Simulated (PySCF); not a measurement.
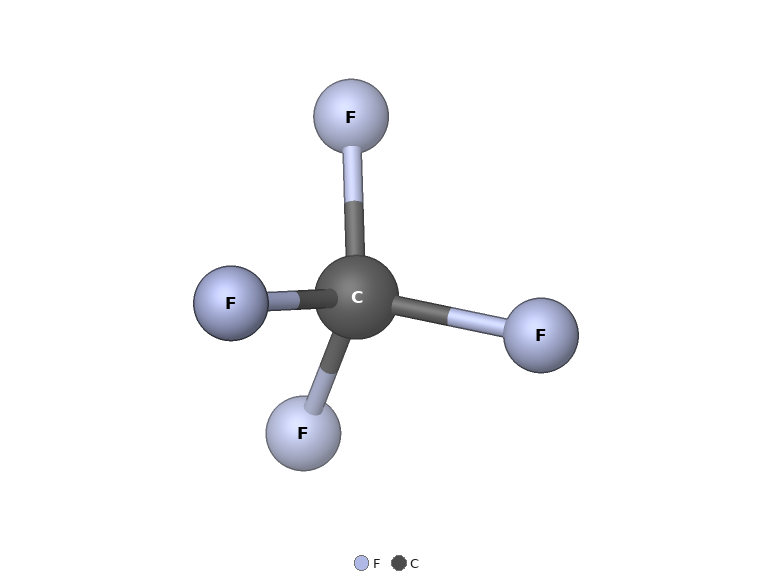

Depth is shown by fading: the farther an atom, the more it takes the colour of the background. The geometry was computed by an optimisation with PBE0-D3(BJ)/def2-SVP. No frequency run is at hand to confirm it as a minimum.

Question: List the symmetry elements and name the point group.

Answer: It has 4 C3 axes, 3 C2 axes, 3 S4 axes and 6 mirror planes, so the point group is Td. The group has 24 operations. The geometry is achiral, and symmetry forbids a dipole moment.

The PBE0-D3(BJ)/def2-SVP geometry optimisation behind this (5 atoms in its input) took 8.7 s of wall time on one thread of Arm Neoverse N1, with a peak memory of 0.3 GiB. The host was shared, so the time is rough.
